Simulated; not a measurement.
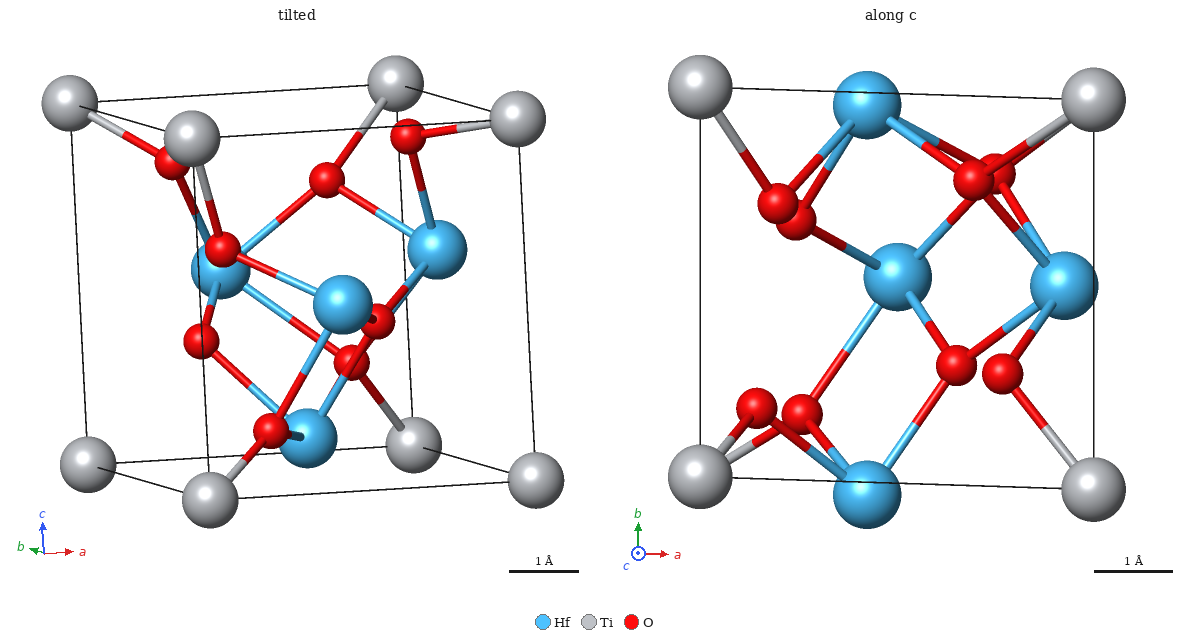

Crystal structure, ball-and-stick style, seen slightly off an axis and along the c axis. Lines trace the edges of the unit cell.

Hf$_{3}$TiO$_{8}$, a = 5.062 Å, b = 5.064 Å, c = 5.317 Å, α = 81.83°, β = 89.02°, γ = 91.70°. Starting structure: a structure type filled with these elements by a generator (whether the compound takes this form wasn't checked). Earlier steps of the study, as a rule a relaxation of our own, may have changed the cell and positions, so they can lie some per cent off the listed ones. The program was used for an electronic-structure calculation on it.

This one geometry was computed with an electronic-structure code (DFT, plane waves, PAW) at five levels of theory: PBE with spin-orbit coupling, r2SCAN, PBE, HSE06 and PBE0. It was relaxed beforehand with r2SCAN.

Q: Which level gives the highest pressure at this volume, and what does that say about its equilibrium volume?

A: Highest: PBE with spin-orbit coupling (5.3 GPa) and PBE (5.5 GPa), which points to the largest equilibrium volume. Lowest, with the smallest volume: HSE06 (-0.6 GPa) and PBE0 (-0.6 GPa). Levels within 0.5 GPa of each other can't be told apart.

Q: How does the band gap change with the level of theory?

A: PBE with spin-orbit coupling: a gap of 3.16 eV, indirect; PBE: a gap of 3.16 eV, indirect; r2SCAN: a gap of 3.55 eV, indirect; HSE06: a gap of 4.82 eV, indirect; PBE0: a gap of 5.58 eV, indirect.

Q: Collect the results in a table.

A:
| level | cutoff (eV) | k-mesh of the run's cell | gap (eV) | pressure (GPa) |
| --- | --- | --- | --- | --- |
| PBE with spin-orbit coupling | 420 | 6×6×6 | 3.16 | 5.3 |
| r2SCAN | 500 | 6×6×6 | 3.55 | 0.0 |
| PBE | 420 | 6×6×6 | 3.16 | 5.5 |
| HSE06 | 420 | 4×4×4 | 4.82 | -0.6 |
| PBE0 | 420 | 4×4×4 | 5.58 | -0.6 |

Gaps are taken on the k-mesh, the band path or extra points of each run.

Timing: 5 timed runs behind this (inputs of 12 atoms) took 16 s to 1.9 min of wall time each (median 27 s), on one NVIDIA H100 GPU, with 2 threads of AMD EPYC 7R13 (Zen 3). Of these: r2SCAN single point, 16 s; PBE band structure, 16 s; PBE0 single point, 1.7 min; HSE06 single point, 1.9 min. This isn't a like-for-like benchmark. The hosts were shared with other jobs. The program was a development build.
